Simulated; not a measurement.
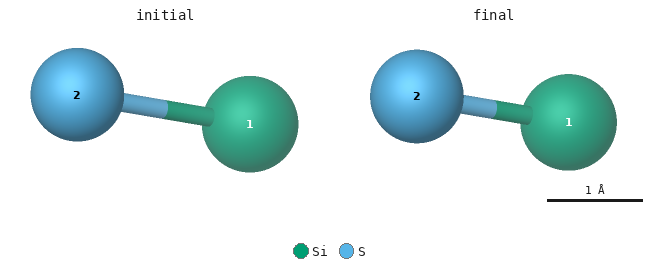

The structure of SiS before (left) and after (right) a relaxation, at one scale.

The picture is a ball-and-stick view, seen at a tilt.

These are results of an electronic-structure code, RKS BLYP/STO-3G, not measurements.

Input
```yaml
crystal:
  periodic: [false, false, false]
  atoms:
    - {symbol: Si, position_ang: [-0.126129, 0.134359, 0.053537]}
    - {symbol: S, position_ang: [0.168989, 0.105323, 2.162484]}
basis:
  gaussian: {orbitals: STO-3G, final_grid: {core_spheres: 8, valence_spheres: 7, degree: 23}}
hamiltonian: {xc: {name: BLYP}}
relax: {f_tol: 0.0001, max_steps: 2}
output: {forces: true}
```

Command:
```bash
dft run in.yaml --threads 2 --pin off --events-out ev --progress --plain --max-ram 22528MiB --backend cpu
```

**Describe what moved and what it gained.**

The relaxation stopped without meeting its thresholds, so the last structure isn't shown to be converged. The input was poor on purpose: steps. The largest moves after the best rigid fit, 0.13 Å, are those of Si1 and S2. Largest moves by element: S 0.13 Å, Si 0.13 Å. Among the contacts that change: Si1–S2 2.130 → 1.870 Å. The energy falls by 12.0 kcal/mol in 1 geometry step. Largest force component: 5 eV/Å at the start, 2.5 eV/Å at the end.

Limits of the set-up: STO-3G is a minimal basis, so the numbers are rough.

Run time: the run behind this (2 atoms in its input) lasted 0.61 s of wall time on 2 threads of AMD EPYC 7R13. The host was shared with other jobs. The program was a development build.
